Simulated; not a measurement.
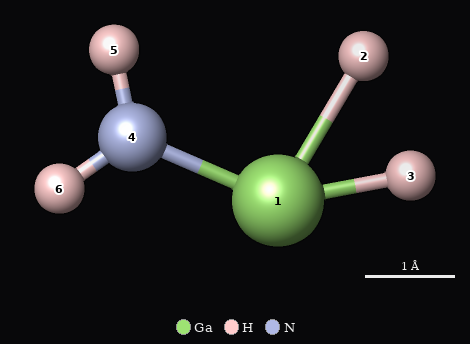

*The starting structure (ball-and-stick view, seen on its broad side; atoms are numbered from 1 in the order of the input). Sticks mark near contacts.*

## Molecular dynamics, with input and output: GaNH4 (part 1 of 5)

The run: molecular dynamics of GaNH4. Method and program: RKS B3LYP-D4/def2-SVP.

It belongs to a series of runs on one base structure; here: dynamics from the highest image of the converged band. Figures and captions count atoms from 1; the log counts them from 0 in places.

## Output
```
Engine: dft, aarch64-unknown-linux-gnu
Functional definition: B3LYP
  parameter a0 = 0.2
  parameter ax = 0.72
  parameter ac = 0.81
  exchange = (1 - a0 - ax)*slater_x + ax*b88_x + a0*exact_x
  correlation = (1 - ac)*vwn_rpa_c + ac*lyp_c
719 factors; integrals over basis functions are off by at most 3.7e-4 eV
mean field evaluation 1: about -53916.4335 eV, gradient 6.1e1 eV
mean field evaluation 2: about -53882.5208 eV, gradient 1.2e2 eV
mean field evaluation 4: about -53923.4530 eV, gradient 1.2e1 eV
mean field evaluation 8: about -53923.9857 eV, gradient 2.9e-1 eV
mean field evaluation 16: about -53923.9860 eV, gradient 4.9e-5 eV
mean field -53923.98595566 eV, -1981.6699328799 hartree, gradient 4.9e-5 eV, S^2 0.000000; 0 other end points of the search recorded, 0 dependent functions left out
the calculation of the forces begins
reference -53923.98616773 eV, -1981.6699406734 hartree; 21, 21 occupied and 45, 45 virtual orbitals, 719 factors
md step     0: t =     0.00 fs  T =   300.0 K  F+E_penalty+E_count = -53924.11435203 eV  E_kin = 0.155112 eV  conserved = -53923.95924003 eV  (27 SCF iters)
these checks for a lower state are left out or cut short: starts, cluster_reference, orbital_swaps, neighbouring_geometries, increment
719 factors; integrals over basis functions are off by at most 3.9e-4 eV
mean field -53923.98320401 eV, -1981.6698317589 hartree, gradient 5.1e-5 eV, S^2 0.000000; 0 other end points of the search recorded, 0 dependent functions left out
the calculation of the forces begins
reference -53923.98341577 eV, -1981.6698395407 hartree; 21, 21 occupied and 45, 45 virtual orbitals, 719 factors
md step     1: t =     0.50 fs  T =   295.2 K  F+E_penalty+E_count = -53924.11177507 eV  E_kin = 0.152612 eV  conserved = -53923.95916307 eV  (27 SCF iters, 3 dispersion substeps)
[... from here on the SCF iterations and repeated set-up lines of each step are left out, up to the last step ...]
md step     2: t =     1.00 fs  T =   282.8 K  F+E_penalty+E_count = -53924.10520220 eV  E_kin = 0.146235 eV  conserved = -53923.95896758 eV  (26 SCF iters, 3 dispersion substeps)
md step     3: t =     1.50 fs  T =   268.6 K  F+E_penalty+E_count = -53924.09761988 eV  E_kin = 0.138878 eV  conserved = -53923.95874186 eV  (26 SCF iters, 3 dispersion substeps)
md step     4: t =     2.00 fs  T =   258.9 K  F+E_penalty+E_count = -53924.09245739 eV  E_kin = 0.133854 eV  conserved = -53923.95860297 eV  (26 SCF iters, 3 dispersion substeps)
md step     5: t =     2.50 fs  T =   257.6 K  F+E_penalty+E_count = -53924.09183430 eV  E_kin = 0.133215 eV  conserved = -53923.95861932 eV  (26 SCF iters, 3 dispersion substeps)
md step     6: t =     3.00 fs  T =   264.6 K  F+E_penalty+E_count = -53924.09554490 eV  E_kin = 0.136783 eV  conserved = -53923.95876161 eV  (26 SCF iters, 3 dispersion substeps)
md step     7: t =     3.50 fs  T =   275.7 K  F+E_penalty+E_count = -53924.10148320 eV  E_kin = 0.142554 eV  conserved = -53923.95892880 eV  (26 SCF iters, 3 dispersion substeps)
md step     8: t =     4.00 fs  T =   286.5 K  F+E_penalty+E_count = -53924.10714249 eV  E_kin = 0.148121 eV  conserved = -53923.95902168 eV  (26 SCF iters, 3 dispersion substeps)
md step     9: t =     4.50 fs  T =   294.2 K  F+E_penalty+E_count = -53924.11112166 eV  E_kin = 0.152123 eV  conserved = -53923.95899817 eV  (26 SCF iters, 3 dispersion substeps)
md step    10: t =     5.00 fs  T =   299.6 K  F+E_penalty+E_count = -53924.11380001 eV  E_kin = 0.154922 eV  conserved = -53923.95887810 eV  (26 SCF iters, 3 dispersion substeps)
md step    11: t =     5.50 fs  T =   306.3 K  F+E_penalty+E_count = -53924.11707145 eV  E_kin = 0.158358 eV  conserved = -53923.95871347 eV  (27 SCF iters, 3 dispersion substeps)
md step    12: t =     6.00 fs  T =   319.1 K  F+E_penalty+E_count = -53924.12355342 eV  E_kin = 0.164997 eV  conserved = -53923.95855675 eV  (28 SCF iters, 3 dispersion substeps)
md step    13: t =     6.50 fs  T =   342.9 K  F+E_penalty+E_count = -53924.13575853 eV  E_kin = 0.177317 eV  conserved = -53923.95844166 eV  (28 SCF iters, 3 dispersion substeps)
md step    14: t =     7.00 fs  T =   381.3 K  F+E_penalty+E_count = -53924.15554108 eV  E_kin = 0.197163 eV  conserved = -53923.95837766 eV  (27 SCF iters, 3 dispersion substeps)
md step    15: t =     7.50 fs  T =   436.3 K  F+E_penalty+E_count = -53924.18393790 eV  E_kin = 0.225590 eV  conserved = -53923.95834809 eV  (27 SCF iters, 3 dispersion substeps)
md step    16: t =     8.00 fs  T =   508.9 K  F+E_penalty+E_count = -53924.22143233 eV  E_kin = 0.263120 eV  conserved = -53923.95831188 eV  (27 SCF iters, 3 dispersion substeps)
md step    17: t =     8.50 fs  T =   600.4 K  F+E_penalty+E_count = -53924.26862445 eV  E_kin = 0.310418 eV  conserved = -53923.95820639 eV  (26 SCF iters, 3 dispersion substeps)
md step    18: t =     9.00 fs  T =   714.2 K  F+E_penalty+E_count = -53924.32723650 eV  E_kin = 0.369274 eV  conserved = -53923.95796278 eV  (27 SCF iters, 3 dispersion substeps)
md step    19: t =     9.50 fs  T =   858.1 K  F+E_penalty+E_count = -53924.40120688 eV  E_kin = 0.443665 eV  conserved = -53923.95754157 eV  (27 SCF iters, 3 dispersion substeps)
md step    20: t =    10.00 fs  T =  1045.0 K  F+E_penalty+E_count = -53924.49730561 eV  E_kin = 0.540302 eV  conserved = -53923.95700367 eV  (29 SCF iters, 3 dispersion substeps)
md step    21: t =    10.50 fs  T =  1291.1 K  F+E_penalty+E_count = -53924.62416678 eV  E_kin = 0.667539 eV  conserved = -53923.95662763 eV  (25 SCF iters, 3 dispersion substeps)
md step    22: t =    11.00 fs  T =  1606.3 K  F+E_penalty+E_count = -53924.78762803 eV  E_kin = 0.830509 eV  conserved = -53923.95711947 eV  (25 SCF iters, 3 dispersion substeps)
md step    23: t =    11.50 fs  T =  1971.1 K  F+E_penalty+E_count = -53924.97870437 eV  E_kin = 1.019135 eV  conserved = -53923.95956981 eV  (28 SCF iters, 3 dispersion substeps)
md step    24: t =    12.00 fs  T =  2330.8 K  F+E_penalty+E_count = -53925.17056744 eV  E_kin = 1.205106 eV  conserved = -53923.96546188 eV  (28 SCF iters, 3 dispersion substeps)
md step    25: t =    12.50 fs  T =  2542.9 K  F+E_penalty+E_count = -53925.28998046 eV  E_kin = 1.314802 eV  conserved = -53923.97517852 eV  (25 SCF iters, 3 dispersion substeps)
md step    26: t =    13.00 fs  T =  2401.4 K  F+E_penalty+E_count = -53925.22145790 eV  E_kin = 1.241630 eV  conserved = -53923.97982821 eV  (25 SCF iters, 3 dispersion substeps)
md step    27: t =    13.50 fs  T =  1941.7 K  F+E_penalty+E_count = -53924.96451355 eV  E_kin = 1.003930 eV  conserved = -53923.96058309 eV  (25 SCF iters, 3 dispersion substeps)
md step    28: t =    14.00 fs  T =  1749.1 K  F+E_penalty+E_count = -53924.84270582 eV  E_kin = 0.904359 eV  conserved = -53923.93834657 eV  (25 SCF iters, 3 dispersion substeps)
md step    29: t =    14.50 fs  T =  2296.6 K  F+E_penalty+E_count = -53925.14826544 eV  E_kin = 1.187436 eV  conserved = -53923.96082949 eV  (26 SCF iters, 3 dispersion substeps)
md step    30: t =    15.00 fs  T =  3101.1 K  F+E_penalty+E_count = -53925.58488089 eV  E_kin = 1.603410 eV  conserved = -53923.98147071 eV  (25 SCF iters, 3 dispersion substeps)
md step    31: t =    15.50 fs  T =  3538.3 K  F+E_penalty+E_count = -53925.80742060 eV  E_kin = 1.829424 eV  conserved = -53923.97799682 eV  (25 SCF iters, 3 dispersion substeps)
md step    32: t =    16.00 fs  T =  3557.2 K  F+E_penalty+E_count = -53925.80768563 eV  E_kin = 1.839220 eV  conserved = -53923.96846573 eV  (25 SCF iters, 3 dispersion substeps)
md step    33: t =    16.50 fs  T =  3377.6 K  F+E_penalty+E_count = -53925.70930061 eV  E_kin = 1.746352 eV  conserved = -53923.96294899 eV  (25 SCF iters, 3 dispersion substeps)
md step    34: t =    17.00 fs  T =  3112.2 K  F+E_penalty+E_count = -53925.56810944 eV  E_kin = 1.609153 eV  conserved = -53923.95895642 eV  (25 SCF iters, 3 dispersion substeps)
md step    35: t =    17.50 fs  T =  2885.5 K  F+E_penalty+E_count = -53925.44917685 eV  E_kin = 1.491898 eV  conserved = -53923.95727840 eV  (26 SCF iters, 3 dispersion substeps)
md step    36: t =    18.00 fs  T =  2760.6 K  F+E_penalty+E_count = -53925.38389410 eV  E_kin = 1.427366 eV  conserved = -53923.95652793 eV  (26 SCF iters, 3 dispersion substeps)
md step    37: t =    18.50 fs  T =  2762.9 K  F+E_penalty+E_count = -53925.38467905 eV  E_kin = 1.428521 eV  conserved = -53923.95615818 eV  (25 SCF iters, 3 dispersion substeps)
md step    38: t =    19.00 fs  T =  2903.8 K  F+E_penalty+E_count = -53925.45744790 eV  E_kin = 1.501365 eV  conserved = -53923.95608246 eV  (25 SCF iters, 3 dispersion substeps)
md step    39: t =    19.50 fs  T =  3184.3 K  F+E_penalty+E_count = -53925.60307855 eV  E_kin = 1.646412 eV  conserved = -53923.95666686 eV  (25 SCF iters, 3 dispersion substeps)
md step    40: t =    20.00 fs  T =  3583.8 K  F+E_penalty+E_count = -53925.81186995 eV  E_kin = 1.852991 eV  conserved = -53923.95887918 eV  (25 SCF iters, 3 dispersion substeps)
md step    41: t =    20.50 fs  T =  4023.2 K  F+E_penalty+E_count = -53926.04528039 eV  E_kin = 2.080135 eV  conserved = -53923.96514495 eV  (24 SCF iters, 3 dispersion substeps)
md step    42: t =    21.00 fs  T =  4317.1 K  F+E_penalty+E_count = -53926.20651548 eV  E_kin = 2.232118 eV  conserved = -53923.97439752 eV  (24 SCF iters, 5 dispersion substeps)
md step    43: t =    21.50 fs  T =  4295.4 K  F+E_penalty+E_count = -53926.20653039 eV  E_kin = 2.220901 eV  conserved = -53923.98562982 eV  (26 SCF iters, 5 dispersion substeps)
md step    44: t =    22.00 fs  T =  3746.9 K  F+E_penalty+E_count = -53925.91469776 eV  E_kin = 1.937322 eV  conserved = -53923.97737546 eV  (24 SCF iters, 5 dispersion substeps)
md step    45: t =    22.50 fs  T =  3090.4 K  F+E_penalty+E_count = -53925.53764769 eV  E_kin = 1.597837 eV  conserved = -53923.93981070 eV  (24 SCF iters, 5 dispersion substeps)
md step    46: t =    23.00 fs  T =  3194.0 K  F+E_penalty+E_count = -53925.59723154 eV  E_kin = 1.651431 eV  conserved = -53923.94580078 eV  (26 SCF iters, 5 dispersion substeps)
md step    47: t =    23.50 fs  T =  3938.2 K  F+E_penalty+E_count = -53926.01792979 eV  E_kin = 2.036217 eV  conserved = -53923.98171281 eV  (25 SCF iters, 5 dispersion substeps)
md step    48: t =    24.00 fs  T =  4435.5 K  F+E_penalty+E_count = -53926.27804438 eV  E_kin = 2.293332 eV  conserved = -53923.98471248 eV  (24 SCF iters, 5 dispersion substeps)
md step    49: t =    24.50 fs  T =  4398.0 K  F+E_penalty+E_count = -53926.24677323 eV  E_kin = 2.273928 eV  conserved = -53923.97284509 eV  (24 SCF iters, 5 dispersion substeps)
md step    50: t =    25.00 fs  T =  4070.3 K  F+E_penalty+E_count = -53926.06827689 eV  E_kin = 2.104491 eV  conserved = -53923.96378602 eV  (25 SCF iters, 5 dispersion substeps)
md step    51: t =    25.50 fs  T =  3628.3 K  F+E_penalty+E_count = -53925.83434580 eV  E_kin = 1.875958 eV  conserved = -53923.95838776 eV  (25 SCF iters, 5 dispersion substeps)
md step    52: t =    26.00 fs  T =  3261.2 K  F+E_penalty+E_count = -53925.64224946 eV  E_kin = 1.686172 eV  conserved = -53923.95607716 eV  (27 SCF iters, 5 dispersion substeps)
md step    53: t =    26.50 fs  T =  3046.9 K  F+E_penalty+E_count = -53925.53061448 eV  E_kin = 1.575359 eV  conserved = -53923.95525532 eV  (28 SCF iters, 5 dispersion substeps)
md step    54: t =    27.00 fs  T =  3013.3 K  F+E_penalty+E_count = -53925.51319558 eV  E_kin = 1.558003 eV  conserved = -53923.95519235 eV  (28 SCF iters, 5 dispersion substeps)
md step    55: t =    27.50 fs  T =  3163.0 K  F+E_penalty+E_count = -53925.59113871 eV  E_kin = 1.635398 eV  conserved = -53923.95574042 eV  (28 SCF iters, 5 dispersion substeps)
md step    56: t =    28.00 fs  T =  3477.4 K  F+E_penalty+E_count = -53925.75524039 eV  E_kin = 1.797946 eV  conserved = -53923.95729410 eV  (27 SCF iters, 5 dispersion substeps)
md step    57: t =    28.50 fs  T =  3905.0 K  F+E_penalty+E_count = -53925.98001954 eV  E_kin = 2.019063 eV  conserved = -53923.96095656 eV  (27 SCF iters, 5 dispersion substeps)
md step    58: t =    29.00 fs  T =  4314.6 K  F+E_penalty+E_count = -53926.19934297 eV  E_kin = 2.230829 eV  conserved = -53923.96851375 eV  (26 SCF iters, 5 dispersion substeps)
md step    59: t =    29.50 fs  T =  4520.0 K  F+E_penalty+E_count = -53926.31701547 eV  E_kin = 2.337030 eV  conserved = -53923.97998584 eV  (26 SCF iters, 5 dispersion substeps)
md step    60: t =    30.00 fs  T =  4267.2 K  F+E_penalty+E_count = -53926.19366118 eV  E_kin = 2.206337 eV  conserved = -53923.98732390 eV  (26 SCF iters, 5 dispersion substeps)
md step    61: t =    30.50 fs  T =  3533.3 K  F+E_penalty+E_count = -53925.79096988 eV  E_kin = 1.826843 eV  conserved = -53923.96412674 eV  (26 SCF iters, 5 dispersion substeps)
md step    62: t =    31.00 fs  T =  3054.9 K  F+E_penalty+E_count = -53925.51115924 eV  E_kin = 1.579494 eV  conserved = -53923.93166538 eV  (27 SCF iters, 5 dispersion substeps)
md step    63: t =    31.50 fs  T =  3505.4 K  F+E_penalty+E_count = -53925.77416661 eV  E_kin = 1.812445 eV  conserved = -53923.96172134 eV  (26 SCF iters, 5 dispersion substeps)
md step    64: t =    32.00 fs  T =  4267.2 K  F+E_penalty+E_count = -53926.19376643 eV  E_kin = 2.206334 eV  conserved = -53923.98743258 eV  (26 SCF iters, 5 dispersion substeps)
md step    65: t =    32.50 fs  T =  4559.6 K  F+E_penalty+E_count = -53926.33860646 eV  E_kin = 2.357507 eV  conserved = -53923.98109902 eV  (26 SCF iters, 3 dispersion substeps)
md step    66: t =    33.00 fs  T =  4364.8 K  F+E_penalty+E_count = -53926.22569525 eV  E_kin = 2.256781 eV  conserved = -53923.96891413 eV  (26 SCF iters, 3 dispersion substeps)
md step    67: t =    33.50 fs  T =  3947.0 K  F+E_penalty+E_count = -53926.00183113 eV  E_kin = 2.040737 eV  conserved = -53923.96109380 eV  (26 SCF iters, 3 dispersion substeps)
md step    68: t =    34.00 fs  T =  3507.4 K  F+E_penalty+E_count = -53925.77054708 eV  E_kin = 1.813459 eV  conserved = -53923.95708764 eV  (26 SCF iters, 3 dispersion substeps)
md step    69: t =    34.50 fs  T =  3183.6 K  F+E_penalty+E_count = -53925.60141191 eV  E_kin = 1.646045 eV  conserved = -53923.95536703 eV  (27 SCF iters, 3 dispersion substeps)
md step    70: t =    35.00 fs  T =  3032.4 K  F+E_penalty+E_count = -53925.52265046 eV  E_kin = 1.567882 eV  conserved = -53923.95476806 eV  (27 SCF iters, 3 dispersion substeps)
md step    71: t =    35.50 fs  T =  3074.2 K  F+E_penalty+E_count = -53925.54436204 eV  E_kin = 1.589498 eV  conserved = -53923.95486390 eV  (27 SCF iters, 3 dispersion substeps)
md step    72: t =    36.00 fs  T =  3305.5 K  F+E_penalty+E_count = -53925.66487575 eV  E_kin = 1.709084 eV  conserved = -53923.95579151 eV  (27 SCF iters, 3 dispersion substeps)
md step    73: t =    36.50 fs  T =  3694.9 K  F+E_penalty+E_count = -53925.86870397 eV  E_kin = 1.910402 eV  conserved = -53923.95830180 eV  (24 SCF iters, 3 dispersion substeps)
md step    74: t =    37.00 fs  T =  4159.9 K  F+E_penalty+E_count = -53926.11491801 eV  E_kin = 2.150830 eV  conserved = -53923.96408764 eV  (23 SCF iters, 3 dispersion substeps)
md step    75: t =    37.50 fs  T =  4524.3 K  F+E_penalty+E_count = -53926.31303092 eV  E_kin = 2.339257 eV  conserved = -53923.97377356 eV  (23 SCF iters, 3 dispersion substeps)
md step    76: t =    38.00 fs  T =  4548.9 K  F+E_penalty+E_count = -53926.33804163 eV  E_kin = 2.351972 eV  conserved = -53923.98607008 eV  (23 SCF iters, 3 dispersion substeps)
md step    77: t =    38.50 fs  T =  4009.1 K  F+E_penalty+E_count = -53926.05375743 eV  E_kin = 2.072857 eV  conserved = -53923.98090089 eV  (23 SCF iters, 3 dispersion substeps)
md step    78: t =    39.00 fs  T =  3264.1 K  F+E_penalty+E_count = -53925.62947205 eV  E_kin = 1.687650 eV  conserved = -53923.94182177 eV  (23 SCF iters, 3 dispersion substeps)
md step    79: t =    39.50 fs  T =  3250.5 K  F+E_penalty+E_count = -53925.62149863 eV  E_kin = 1.680636 eV  conserved = -53923.94086241 eV  (24 SCF iters, 3 dispersion substeps)
md step    80: t =    40.00 fs  T =  3988.6 K  F+E_penalty+E_count = -53926.04219635 eV  E_kin = 2.062278 eV  conserved = -53923.97991868 eV  (23 SCF iters, 3 dispersion substeps)
md step    81: t =    40.50 fs  T =  4550.8 K  F+E_penalty+E_count = -53926.33867042 eV  E_kin = 2.352923 eV  conserved = -53923.98574705 eV  (22 SCF iters, 3 dispersion substeps)
md step    82: t =    41.00 fs  T =  4560.8 K  F+E_penalty+E_count = -53926.33189980 eV  E_kin = 2.358126 eV  conserved = -53923.97377415 eV  (23 SCF iters, 3 dispersion substeps)
md step    83: t =    41.50 fs  T =  4229.0 K  F+E_penalty+E_count = -53926.15075658 eV  E_kin = 2.186554 eV  conserved = -53923.96420304 eV  (23 SCF iters, 3 dispersion substeps)
md step    84: t =    42.00 fs  T =  3793.5 K  F+E_penalty+E_count = -53925.92006132 eV  E_kin = 1.961409 eV  conserved = -53923.95865229 eV  (23 SCF iters, 3 dispersion substeps)
md step    85: t =    42.50 fs  T =  3422.1 K  F+E_penalty+E_count = -53925.72559902 eV  E_kin = 1.769355 eV  conserved = -53923.95624357 eV  (27 SCF iters, 3 dispersion substeps)
md step    86: t =    43.00 fs  T =  3193.9 K  F+E_penalty+E_count = -53925.60662330 eV  E_kin = 1.651356 eV  conserved = -53923.95526762 eV  (24 SCF iters, 3 dispersion substeps)
md step    87: t =    43.50 fs  T =  3141.9 K  F+E_penalty+E_count = -53925.57946489 eV  E_kin = 1.624467 eV  conserved = -53923.95499793 eV  (23 SCF iters, 3 dispersion substeps)
md step    88: t =    44.00 fs  T =  3275.0 K  F+E_penalty+E_count = -53925.64866256 eV  E_kin = 1.693308 eV  conserved = -53923.95535497 eV  (24 SCF iters, 3 dispersion substeps)
md step    89: t =    44.50 fs  T =  3580.5 K  F+E_penalty+E_count = -53925.80808899 eV  E_kin = 1.851253 eV  conserved = -53923.95683643 eV  (24 SCF iters, 3 dispersion substeps)
md step    90: t =    45.00 fs  T =  4009.1 K  F+E_penalty+E_count = -53926.03351644 eV  E_kin = 2.072841 eV  conserved = -53923.96067518 eV  (24 SCF iters, 3 dispersion substeps)
md step    91: t =    45.50 fs  T =  4436.0 K  F+E_penalty+E_count = -53926.26212962 eV  E_kin = 2.293575 eV  conserved = -53923.96855447 eV  (23 SCF iters, 3 dispersion substeps)
md step    92: t =    46.00 fs  T =  4648.9 K  F+E_penalty+E_count = -53926.38476021 eV  E_kin = 2.403664 eV  conserved = -53923.98109663 eV  (23 SCF iters, 3 dispersion substeps)
md step    93: t =    46.50 fs  T =  4369.6 K  F+E_penalty+E_count = -53926.24686757 eV  E_kin = 2.259277 eV  conserved = -53923.98759039 eV  (23 SCF iters, 3 dispersion substeps)
md step    94: t =    47.00 fs  T =  3621.8 K  F+E_penalty+E_count = -53925.83388207 eV  E_kin = 1.872615 eV  conserved = -53923.96126757 eV  (23 SCF iters, 3 dispersion substeps)
md step    95: t =    47.50 fs  T =  3198.1 K  F+E_penalty+E_count = -53925.58521149 eV  E_kin = 1.653525 eV  conserved = -53923.93168641 eV  (24 SCF iters, 3 dispersion substeps)
md step    96: t =    48.00 fs  T =  3701.5 K  F+E_penalty+E_count = -53925.87926774 eV  E_kin = 1.913809 eV  conserved = -53923.96545857 eV  (24 SCF iters, 3 dispersion substeps)
md step    97: t =    48.50 fs  T =  4429.8 K  F+E_penalty+E_count = -53926.27836188 eV  E_kin = 2.290391 eV  conserved = -53923.98797131 eV  (23 SCF iters, 3 dispersion substeps)
md step    98: t =    49.00 fs  T =  4654.6 K  F+E_penalty+E_count = -53926.38644694 eV  E_kin = 2.406640 eV  conserved = -53923.97980737 eV  (23 SCF iters, 3 dispersion substeps)
md step    99: t =    49.50 fs  T =  4410.4 K  F+E_penalty+E_count = -53926.24798483 eV  E_kin = 2.280347 eV  conserved = -53923.96763792 eV  (23 SCF iters, 3 dispersion substeps)
md step   100: t =    50.00 fs  T =  3975.5 K  F+E_penalty+E_count = -53926.01563084 eV  E_kin = 2.055477 eV  conserved = -53923.96015385 eV  (23 SCF iters, 3 dispersion substeps)
md step   101: t =    50.50 fs  T =  3554.2 K  F+E_penalty+E_count = -53925.79440740 eV  E_kin = 1.837685 eV  conserved = -53923.95672212 eV  (24 SCF iters, 3 dispersion substeps)
md step   102: t =    51.00 fs  T =  3258.9 K  F+E_penalty+E_count = -53925.64042145 eV  E_kin = 1.684967 eV  conserved = -53923.95545493 eV  (24 SCF iters, 3 dispersion substeps)
md step   103: t =    51.50 fs  T =  3132.4 K  F+E_penalty+E_count = -53925.57470598 eV  E_kin = 1.619559 eV  conserved = -53923.95514738 eV  (24 SCF iters, 3 dispersion substeps)
md step   104: t =    52.00 fs  T =  3186.1 K  F+E_penalty+E_count = -53925.60270126 eV  E_kin = 1.647338 eV  conserved = -53923.95536338 eV  (24 SCF iters, 3 dispersion substeps)
md step   105: t =    52.50 fs  T =  3412.6 K  F+E_penalty+E_count = -53925.72074625 eV  E_kin = 1.764443 eV  conserved = -53923.95630292 eV  (24 SCF iters, 3 dispersion substeps)
md step   106: t =    53.00 fs  T =  3779.8 K  F+E_penalty+E_count = -53925.91314764 eV  E_kin = 1.954294 eV  conserved = -53923.95885357 eV  (24 SCF iters, 3 dispersion substeps)
md step   107: t =    53.50 fs  T =  4204.3 K  F+E_penalty+E_count = -53926.13865019 eV  E_kin = 2.173799 eV  conserved = -53923.96485111 eV  (24 SCF iters, 3 dispersion substeps)
md step   108: t =    54.00 fs  T =  4512.1 K  F+E_penalty+E_count = -53926.30814889 eV  E_kin = 2.332941 eV  conserved = -53923.97520800 eV  (24 SCF iters, 3 dispersion substeps)
md step   109: t =    54.50 fs  T =  4445.7 K  F+E_penalty+E_count = -53926.28536874 eV  E_kin = 2.298603 eV  conserved = -53923.98676564 eV  (25 SCF iters, 3 dispersion substeps)
md step   110: t =    55.00 fs  T =  3825.3 K  F+E_penalty+E_count = -53925.95507199 eV  E_kin = 1.977848 eV  conserved = -53923.97722366 eV  (23 SCF iters, 3 dispersion substeps)
md step   111: t =    55.50 fs  T =  3117.1 K  F+E_penalty+E_count = -53925.54894373 eV  E_kin = 1.611659 eV  conserved = -53923.93728512 eV  (23 SCF iters, 3 dispersion substeps)
```

Cost: the B3LYP-D4/def2-SVP dynamics run behind this (6 atoms in its input) took 4.4 min on one thread of Arm Neoverse V2, with a peak memory of 0.12 GiB. Command: `dft run input.yaml --threads 1 --pin off --max-ram 2048MiB --backend cpu --events-out ev --progress --plain --runs-dir out`. The host was shared with other jobs. The program was a development build.
